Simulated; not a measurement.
# LaN (model cell, started as CsCl type): a soft mode frozen in, part 3 of 3

Wanted: the energy along a soft mode of LaN (model cell, started as CsCl type) and the structure at the end.

DFT PBEsol, scalar-relativistic, plane waves, PAW.

So far. Step 5 (Energy along the mode, all amplitudes (two of the runs …): The lowest of the steps tried is at 0.32 Å, 34.6 meV/atom below the parent; the bottom of the well need not coincide with a step. Step 7 (The new phase in its own primitive cell): The forces vanish by symmetry and the pressure is 0.003 GPa, within the tolerances set. The cell now holds 17.17 Å³/atom. The relaxed cell has a = 3.518, c = 3.204 Å (conventional setting).

The structure was built from a prototype and need not be the compound's stable phase.

## (8) Modes of the new phase

A relaxed structure may still be a saddle point, so its zone-centre modes are computed. No field response is asked, since the mesh shows no gap.

Input file input.yaml:

```yaml
crystal:
  lattice:
    - [3.5183387472, 0.0, 0.0]
    - [-1.7591693736, 3.0469707342, 0.0]
    - [0.0, 0.0, 3.204033036]
  atoms:
    - { symbol: La, position: [0.0, 0.0, 0.0] }
    - { symbol: "N", position: [0.3333333333, 0.6666666667, 0.5] }
kpoints:
  mp_grid: { grid: [12, 12, 12] }
hamiltonian:
  xc: pbesol
scf:
  occupations: { method: methfessel_paxton, width: 0.15 }
output:
  eigenvalues: true
phonons:
  method: dfpt
```

Command:

```bash
$ dft run input.yaml --threads 4 --pin off --max-ram 7168MiB --backend cpu --events-out ev --progress --plain --runs-dir out
```

Numbers of over 12 decimals in the logs are rounded to 6 here.

Log:

```text
zone centre: on kpoints.mp_grid the ground state, and the responses unless they are solved on pairs of k-points, stand on 301 of the mesh's 1728 k-points, reduced under 4 symmetry operations, with k and −k counted as one. Each operation leaves every solved displacement unchanged or reverses it
[...]
Crystal: 2 atoms, lattice volume = 34.348 Å³
Basis set: ecut = 420 eV, 665 PW (Γ), exchange–correlation on 48×48×48 points (8 copies of the dense FFT grid, shifted against one another)
Bands: 12, of which v1, the nominal top of the filled ones, is band 8 counted from 1 (7 counted from 0)
Symmetry: 12 space group operations
k-points: 301 of 1728 (irreducible under 4 space group operations, time reversal used)
[...]
SCF iter   1: F=—  HF=-6542.032025 eV  |F-HF|=—  |Δ(HF+E_count)|=         —  Δρ=1.06e-2  dr2=3.76e-2  ethr=1.77e-3  ⟨swp⟩=3.1  Hψ=15410  notcnv=0
[...]
SCF iter   8: F=-6542.026305 eV  HF=-6542.026305 eV  |F-HF|=1.82e-12  |Δ(HF+E_count)|=  4.26e-10  S|Δr|=    0.00e0  Δρ=1.16e-7  dr2=3.60e-12  ethr=1.00e-12  ⟨swp⟩=6.5  Hψ=17180  notcnv=0
SCF 1 converged in 8 iterations: F = -6542.026305 eV  dr2 = 3.60e-12
[...]
DFPT response loops at Γ: preconditioner auto → Kerker (q_TF=auto, 2.402 Å⁻¹) (partly filled bands, converged f_vac=0.000); β = 1.00, the filter's whole step (`scf.mixing.beta` (0.50) is not read by the response loops under this deck's `scf.mixing.preconditioner`; to damp them name `kerker` or `kerker_dos`, under which they read `scf.mixing.beta`, and type it under 1.00, their step now; both keys bind the ground state too); Broyden in place of MSR1
SCF converged after 8 iterations
[...]
Free energy (F): -6542.026305 eV
[...]
Internal energy: -6542.026207 eV  (E = F + TS)
E sigma→0 (E₀):  -6542.026280 eV
Entropy (-TS):   -0.000097 eV (-0.049 meV/atom)
Fermi energy:    13.202676 eV
[...]
--- Band table (eV; the first three rows and the last of 301) ---
  k-point 0: bands = [... 4 lower, 0.7896, 11.4184, 11.4184, 12.7337, 13.1971, 14.9330, 16.3639, 16.3639]
  k-point 1: bands = [... 4 lower, 1.1203, 11.4411, 11.4411, 12.5479, 13.3697, 15.0253, 16.3632, 16.3632]
  k-point 2: bands = [... 4 lower, 1.7097, 11.4990, 11.4990, 11.9290, 13.9718, 15.2968, 16.3589, 16.3589]
  k-point 300: bands = [... 4 lower, 1.0722, 9.4371, 11.2080, 12.9419, 15.6111, 16.2309, 16.4393, 16.4582]
--- Phonons (Γ-DFPT): 4 representative perturbations + reference, on 301 of 1728 k-points (Σ response iterations 12) ---
  k mesh reduced under 4 symmetry operations, with k and −k counted as one. Each operation leaves every solved displacement unchanged or reverses it
  ASR residual: 1.319e-4 → 0.000e0 eV/Å²; symmetrization residual: 2.841e-6 eV/Å²
  ASR residual per site (eV/Å²): 1.32e-4 2.87e-5
  Γ frequencies (cm⁻¹): -179.50 0.00 0.00 0.00 186.96 186.96
  non-analytic LO–TO correction: not included (Born effective charges unavailable; polar crystals: no LO–TO splitting at Γ)
```

Run time: 27 s. Hardware: 4 threads of Arm Neoverse N1, shared host; peak memory 0.75 GiB.

This step gave:

| Property | Result |
| --- | --- |
| sum-rule residual before enforcement | 1.32e-4 eV/Å² |
| point group | -6m2 |
| highest optical mode at the zone centre (no LO-TO term) | 187.0 cm⁻¹ |
| lowest optical zone-centre mode | -179.5 cm⁻¹ |

Patterns of degenerate modes are one choice out of their space. The modes at Γ (shares of kinetic energy by element, %) (negative means imaginary):

```tsv
mode	frequency (cm⁻¹)	symmetry	La %	N %
1	-179.5	A2''	9	91
2	0.0	acoustic	91	9
3	0.0	acoustic	91	9
4	0.0	acoustic	91	9
5	187.0	E'	9	91
6	187.0	E'	9	91
```

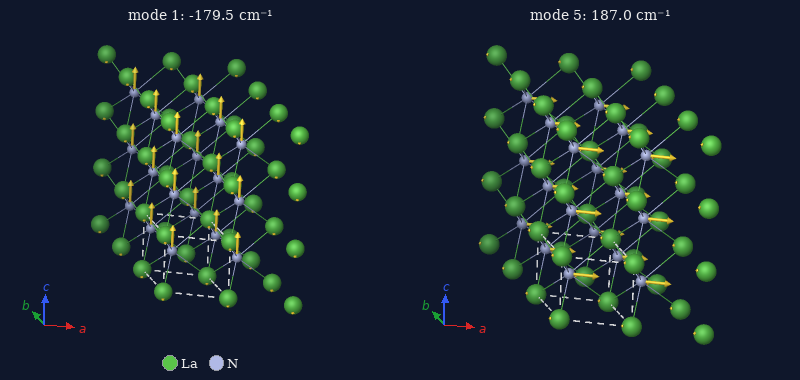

Displacement patterns of modes 1 and 5 at Γ; arrows are exaggerated. Bonds to atoms that aren't drawn are left out. 2×3×3 cells are drawn. Some periodic images of atoms are drawn too.

Before it was imposed, the acoustic sum rule was missed by 1.3e-4 eV/Å². Small misses are needed for a sound result but don't prove that mesh and cutoff are converged. The lowest optical mode is imaginary, 179.5i cm⁻¹, so the energy falls along it.

## (9) Results

| Quantity | Value |
| --- | --- |
| unstable mode of the parent | q = (0, 0, 0), 287i cm⁻¹ |
| depth at the lowest point sampled | 34.6 meV/atom |
| largest atomic shift at that point | 0.32 Å |
| space group reached (within 0.01 Å) | P-6m2 |
| energy gained over the parent (first relaxation, on the mesh of the frozen mode) | 277 meV/atom |
| volume per atom, phase reached | 17.2 Å³ |
| lowest optical zone-centre mode, phase reached | -180 cm⁻¹ |
| highest optical mode at the zone centre (no LO-TO term), phase reached | 187 cm⁻¹ |

Along this mode the structure falls into P-6m2, 277 meV/atom below the parent. At the parent's cell the well is 34.60 meV/atom deep on the steps tried, with its lowest point at a shift of 0.32 Å. Relaxing atoms and cell changes the gain by +242.76 meV/atom against the lowest step (energies at zero smearing). Most of the total comes from this relaxation. The new phase still has an imaginary mode at the zone centre of its cell, so it is a saddle point on the way to a lower structure. Of the 4 patterns followed to their end from this parent, this one ends 239 meV/atom above the lowest, R3m. Each path keeps the symmetry of its pattern, so a lower phase may lie along a pattern not tried. With no gap, or one that is small against the smearing, the frequencies hang on the k mesh and the smearing, most of all near Kohn anomalies. A semilocal functional can close a gap that the real compound would have, so the metallic treatment may be an artefact of the level. Spin-orbit coupling is left out, which can matter for the heavy elements here. A phonon run warned that its eigensolver left some bands unconverged in a pass. The starting cell was built on a prototype and not taken from a measurement, so the phase need not exist.

[Logs are printed without paths, hosts, clocks, repeated set-up lines and the standing remarks that a program may print on its own settings, such as how far it seeks lower states.]

[Hosts, paths, dates, database ids (printed as entryN), source tags and the programs' standing remarks are cut or masked in the printed files.]
